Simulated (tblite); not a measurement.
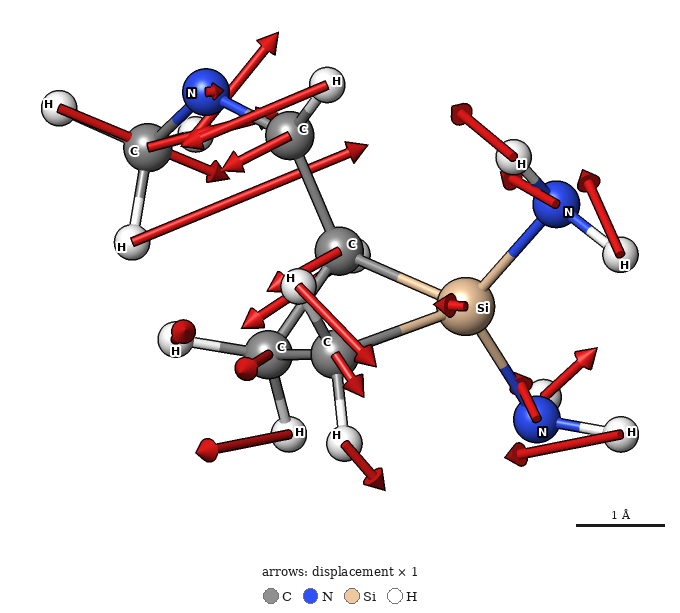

A relaxation of C5H13N3Si. The starting structure is drawn; red arrows show the displacements, at their true length. The two geometries are superimposed by the best rigid fit.

Style: ball-and-stick. Shown from a free direction.

Theory: tblite, GFN2-xTB geometry optimisation, gas phase. 

Question: Which element moves most?

Answer: Hydrogen: up to 2.93 Å, against 1.57 Å for carbon.

Question: Describe the change and its energy.

Answer: The atom that moves furthest after the best rigid fit is an H atom (2.93 Å). Largest moves by element: H 2.93 Å, C 1.57 Å, N 1.08 Å, Si 0.45 Å. Among the contacts that change: C–Si 1.826 → 1.930 Å, H–N 1.065 → 1.006 Å, C–Si 1.861 → 1.919 Å, N–Si 1.777 → 1.722 Å. Bond angles that change, for instance: Si–N–H 105.8° → 120.1°, N–Si–N 116.8° → 105.6°, Si–N–H 111.1° → 120.2°. Among other motions, torsion angles change about C–N by about 95°, C–C by about 95°, C–C by about 35°. After 238 geometry steps the energy has fallen by 120.8 kJ/mol. Cost: 7.6 s on 1 thread of Intel(R) Xeon(R) Processor @ 2.50GHz, with other jobs on the host.
